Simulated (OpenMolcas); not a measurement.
Single-point calculation of AlH$_{3}$ (charge −1)

The run: single-point calculation of AlH$_{3}$, charge −1, multiplicity 4. Method and program: CASSCF/3-21G (OpenMolcas 26.06).

The geometry is that of the parent species in another charge or spin state. The geometry comes from this level: GFN2-xTB.

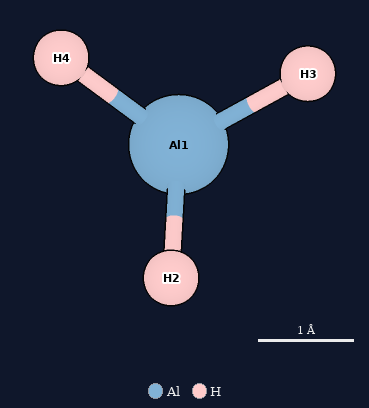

Figure 1. The structure as given in the input (ball-and-stick view, seen on its broad side; atoms are numbered from 1 in the order of the input). Sticks mark near contacts. Bond lengths as drawn: Al–H 1.68 to 1.69 Å.

Input file
```
>>> EXPORT MOLCAS_PRINT=2
&GATEWAY
BasLib=$CurrDir
Coord
4
bohr
Al    -0.30435929     0.86048679    -0.58063725
H      0.89179955     1.42498578     2.31385626
H     -2.55133814    -1.29230811     0.09543117
H      1.96389788    -0.99316446    -1.82866907
Basis=3-21G
Group=NoSym
&SEWARD
&RASSCF
FileOrb=$CurrDir/step1.RasOrb
Spin=4
Nactel=7 0 0
Inactive=5
Ras2=7
OrbListing=Nothing
OrbAppear=Compact
```

Run on 1 thread of Arm Neoverse V1, 24 GiB of memory available, shared host.

Launched with:
```bash
export MOLCAS_MEM=1860
pymolcas step2.inp > step2.log
```

Log
```
--- Start Module: gateway ---

                                              &GATEWAY

                       available to each process: 1.9 GB of memory, 1 thread

 Basis Set     1 Label: AL.3-21G
 Basis set is read from library:.
 basistype.tbl is not found

 Basis Set     2 Label: H.3-21G
 Basis set is read from library:.
 basistype.tbl is not found

++    Symmetry information:
      ---------------------

                    Character Table for C1

                             E
                    a        1  x, y, xy, Rz, z, xz, Ry, yz, Rx, I
--

++    Basis set information:
      ----------------------

      Basis set label: AL.3-21G.........

      Electronic valence basis set:
      ------------------
      Associated Effective Charge  13.000000 au
      Associated Actual Charge     13.000000 au
      Nuclear Model: Point charge

      Shell  nPrim  nBasis  Cartesian Spherical Contaminant
         s       9       4        X
         p       6       3        X

      Basis set label: H.3-21G.........

      Electronic valence basis set:
      ------------------
      Associated Effective Charge   1.000000 au
      Associated Actual Charge      1.000000 au
      Nuclear Model: Point charge

      Shell  nPrim  nBasis  Cartesian Spherical Contaminant
         s       3       2        X
--

++    Molecular structure info:
      -------------------------

                    ************************************************
                    **** Cartesian Coordinates / bohr, angstrom ****
                    ************************************************

     Center  Label                x              y              z                     x              y              z
        1      AL1             -0.304359       0.860487      -0.580637             -0.161060       0.455350      -0.307260
        2      H2               0.891800       1.424986       2.313856              0.471920       0.754070       1.224440
        3      H3              -2.551338      -1.292308       0.095431             -1.350110      -0.683860       0.050500
        4      H4               1.963898      -0.993164      -1.828669              1.039250      -0.525560      -0.967690

                    ***************************************
                    *    InterNuclear Distances / bohr    *
                    ***************************************

               1 AL1           2 H2            3 H3            4 H4
    1 AL1      0.000000
    2 H2       3.182381        0.000000
    3 H3       3.184416        4.915312        0.000000
    4 H4       3.184116        4.915014        4.917215        0.000000

                    *******************************************
                    *    InterNuclear Distances / angstrom    *
                    *******************************************

               1 AL1           2 H2            3 H3            4 H4
    1 AL1      0.000000
    2 H2       1.684043        0.000000
    3 H3       1.685121        2.601071        0.000000
    4 H4       1.684962        2.600913        2.602078        0.000000
--

            Nuclear Potential Energy             12.86040912 au

--- Stop Module: gateway /rc=_RC_ALL_IS_WELL_ ---

--- Start Module: seward ---

                                              &SEWARD

                       available to each process: 1.9 GB of memory, 1 thread

               SEWARD will generate:
                  Multipole Moment integrals up to order  2
                  Kinetic Energy integrals
                  Nuclear Attraction integrals (point charge)
                  One-Electron Hamiltonian integrals
                  Velocity integrals
                  Orbital angular momentum around ( -0.2635   0.7449  -0.5026 )
                  Velocity quadrupole around ( -0.2635   0.7449  -0.5026 )
                  Two-Electron Repulsion integrals

                   Integrals are discarded if absolute value <: 1.00E-14
                   Integral cutoff threshold is set to       <: 1.00E-16

            Nuclear Potential Energy             12.86040912 au

      Basis set specifications :
      Symmetry species         a
      Basis functions           19

--- Stop Module: seward /rc=_RC_ALL_IS_WELL_ ---

--- Start Module: rasscf ---

                                              &RASSCF

                       available to each process: 1.9 GB of memory, 1 thread

      Header of the ONEINT file:
      --------------------------

      OrdInt status: non-squared

      Cartesian coordinates in angstrom:
      -----------------------------------------------------
      No.  Label        X            Y            Z
      -----------------------------------------------------
       1   AL1       -0.16106000   0.45535000  -0.30726000
       2   H2         0.47192000   0.75407000   1.22444000
       3   H3        -1.35011000  -0.68386000   0.05050000
       4   H4         1.03925000  -0.52556000  -0.96769000
      -----------------------------------------------------
      Nuclear repulsion energy =   12.86040912

++    Wave function specifications:
      -----------------------------

      Number of closed shell electrons          10
      Number of electrons in active shells       7
      Max number of holes in RAS1 space          0
      Max nr of electrons in RAS3 space          0
      Number of inactive orbitals                5
      Number of active orbitals                  7
      Number of secondary orbitals               7
      Spin quantum number                      1.5
      State symmetry                             1
--

++    Orbital specifications:
      -----------------------

      Symmetry species                           1
                                                 a
      Frozen orbitals                            0
      Inactive orbitals                          5
      Active orbitals                            7
      RAS1 orbitals                              0
      RAS2 orbitals                              7
      RAS3 orbitals                              0
      Secondary orbitals                         7
      Deleted orbitals                           0
      Number of basis functions                 19
--

++    CI expansion specifications:
      ----------------------------

      Number of CSFs                           392
      Number of determinants                   441
      Number of root(s) required                 1
      Root chosen for geometry opt.              1
      CI root used                               1

      highest root included in the CI            1
      max. size of the explicit Hamiltonian    200
--

++    Optimization specifications:
      ----------------------------

      RASSCF algorithm: Conventional
      Maximum number of macro iterations       200
      Maximum number of SX iterations          100
      Threshold for RASSCF energy            1.000E-08
      Threshold for max MO rotation          1.000E-01
      Threshold for max BLB element          1.000E-04
      Level shift parameter                  5.000E-01
      Make Quasi-Newton update
--

      The MO-coefficients are taken from the file:
      step1.RasOrb
      Title: RASSCF canonical orbitals for CASPT2

      Total molecular charge   -1.00

      ************************************************************************************************************************
      *                                            Wave function control section                                             *
      ************************************************************************************************************************

                                         RASSCF iterations: Energy and convergence statistics
                                         ----------------------------------------------------

          iter iter root      energy       change     param      element    value   shift minimum  type update hh:mm:ss
 Nr of preliminary CI iterations:   3
        1   1   14    1  -242.05013583    0.00E+00  -2.47E-01*   7  18 1  1.28E-02*  0.27   0.00    SX    NO    0:00:00
        2   4   39    1  -242.06771050   -1.76E-02*  1.28E-01*   7  18 1  2.55E-02*  0.29   0.00    SX    NO    0:00:00
        3   3    9    1  -242.07307305   -5.36E-03*  7.46E-02    7  18 1  1.22E-02*  0.29   0.00    SX    NO    0:00:00
        4   3    9    1  -242.07503452   -1.96E-03*  4.48E-02    7  18 1  4.05E-03*  0.28   0.00    SX    NO    0:00:00
        5   4    9    1  -242.07586561   -8.31E-04*  5.46E-02   11  15 1  2.78E-03*  0.28   2.50    LS   YES    0:00:00
        6   4    9    1  -242.07646218   -5.97E-04*  4.86E-02    7  18 1 -5.01E-03*  0.28   1.79    QN   YES    0:00:00
        7   5    9    1  -242.07684241   -3.80E-04*  4.94E-02    7  18 1 -5.65E-03*  0.27   1.71    QN   YES    0:00:00
        8   5    8    1  -242.07711005   -2.68E-04* -3.17E-02    7  18 1 -3.38E-03*  0.26   1.31    QN   YES    0:00:00
        9   4    8    1  -242.07723713   -1.27E-04*  1.96E-02    7  15 1 -1.52E-03*  0.26   1.64    QN   YES    0:00:00
       10   4    8    1  -242.07731111   -7.40E-05*  9.42E-03    6  19 1 -1.02E-03*  0.26   1.38    QN   YES    0:00:00
       11   3    7    1  -242.07732492   -1.38E-05*  2.12E-03    7  18 1  8.87E-04*  0.26   1.28    QN   YES    0:00:00
       12   3    6    1  -242.07732711   -2.19E-06*  8.44E-04    7  18 1  3.31E-04*  0.26   1.37    QN   YES    0:00:00
       13   4    6    1  -242.07732756   -4.47E-07* -5.01E-04    6  19 1  6.97E-05   0.26   1.25    QN   YES    0:00:00
       14   3    6    1  -242.07732762   -6.52E-08* -2.45E-04    7  18 1 -6.92E-05   0.26   1.41    QN   YES    0:00:00
       15   1    5    1  -242.07732764   -1.38E-08*  7.64E-05    7  18 1 -2.51E-05   0.26   1.08    QN   YES    0:00:00
       16   1    5    1  -242.07732764   -1.53E-09  -5.65E-05   10  13 1 -6.07E-06   0.26   1.01    QN   YES    0:00:00
      Convergence after 16 iterations
       17   1    5    1  -242.07732764   -3.58E-10  -5.65E-05    7  18 1  8.51E-06   0.26   1.01    QN   YES    0:00:00

      ************************************************************************************************************************
                                                      Wave function printout:
                       occupation of active orbitals, and spin coupling of open shells (u,d: Spin up or down)
      ************************************************************************************************************************

      Note: transformation to natural orbitals
      has been made, which may change the order of the CSFs.

      printout of CI-coefficients larger than  0.05 for root  1
      energy=    -242.077328
      conf/sym  1111111     Coeff  Weight
             1  22uuu00  -0.96582 0.93280
             5  2u2u0u0  -0.11221 0.01259
             9  u22u00u  -0.09656 0.00932
            38  202uu0u  -0.06425 0.00413
            40  ud2uuu0  -0.06654 0.00443
           181  20uuu20  -0.07442 0.00554
           187  20uuu02  -0.06494 0.00422
           193  uduuudu  -0.05159 0.00266
           195  uduuuud  -0.07175 0.00515

      Natural orbitals and occupation numbers for root  1
      sym 1:   1.962883   1.934828   1.028978   1.000391   0.978087   0.049167   0.045666

      ************************************************************************************************************************
      *                                                    Final results                                                     *
      ************************************************************************************************************************

++    Final optimization conditions:
      ------------------------------

      Average CI energy                            -242.07732764
      RASSCF energy for state  1                   -242.07732764
      Super-CI energy                                -0.00000000
      RASSCF energy change                            0.00000000
      Max change in MO coefficients              -7.107E-05
      Max non-diagonal density matrix element    -5.649E-05
      Maximum BLB matrix element                  8.512E-06
      (orbital pair   7,  18 in symmetry   1)
      Norm of electronic gradient            1.084E-05
--

      Final state energy(ies):
      ------------------------

::    RASSCF root number  1 Total energy:   -242.07732764
      Von Neumann Entropy (Root   1) =  1.82657

      Mulliken population analysis for root number:  1
      -----------------------------------------------

++    Molecular charges:
      ------------------

      Mulliken charges per centre
      ---------------------------

                AL1     H2      H3      H4
      Total   13.7769  1.1427  1.1421  0.9383

      N-E     -0.7769 -0.1427 -0.1421  0.0617

      Total electronic charge=   17.000000

      Total            charge=   -1.000000
--

      Expectation values of various properties for root number:  1
      -----------------------------------------------------------

++    Molecular properties:
      ---------------------

      Charge (e):
                      =   -1.0000
      Dipole Moment (debye):
      Origin of the operator (angstrom)=   -0.1394    0.3942   -0.2660
                   X=  2.3695E+00               Y= -2.0063E+00               Z= -1.2316E+00           Total=  3.3401E+00
      Center of Charge (angstrom)
                     X=   -0.63273793               Y=    0.81186807               Z=   -0.00957248
      Quadrupole Moment (debye*angstrom):
      Origin of the operator (angstrom)=   -0.1394    0.3942   -0.2660
                  XX= -2.7601E+01              XY= -2.3430E-01              XZ=  1.1096E+00              YY= -2.6499E+01
                  YZ= -3.2038E-01              ZZ= -2.8391E+01
      In traceless form (debye*angstrom)
                  XX= -1.5585E-01              XY= -3.5144E-01              XZ=  1.6643E+00              YY=  1.4974E+00
                  YZ= -4.8058E-01              ZZ= -1.3415E+00
--

      Mulliken spin population analysis for root number:  1
      ---------------------------------------------------

++    Molecular charges:
      ------------------

      Mulliken spin population per centre
      ---------------------------

                AL1     H2      H3      H4
      Total    1.9719  0.1041  0.1062  0.8178

      Total electronic spin=    3.000000
--

      Average orbitals are written to the RASORB file
      Natural orbitals for root   1 are written to the RASORB.1 file
      Spin density orbitals for root   1 are written to the SPDORB.1 file

--- Stop Module: rasscf /rc=_RC_ALL_IS_WELL_ ---
--- Module rasscf spent 1 second ---

.##################.
.# Happy landing! #.
.##################.

    Timing: Wall=2.00 User=1.57 System=0.42
```

Key numbers

```tsv
quantity	value
outcome	converged
total energy	−242.077328 hartree
CASSCF energy	−242.077328 hartree
basis functions	19
wall time	2.2 s
peak memory	0.37 GiB
```

Remarks

Also noted for this run: an active orbital turned away from the chosen space.
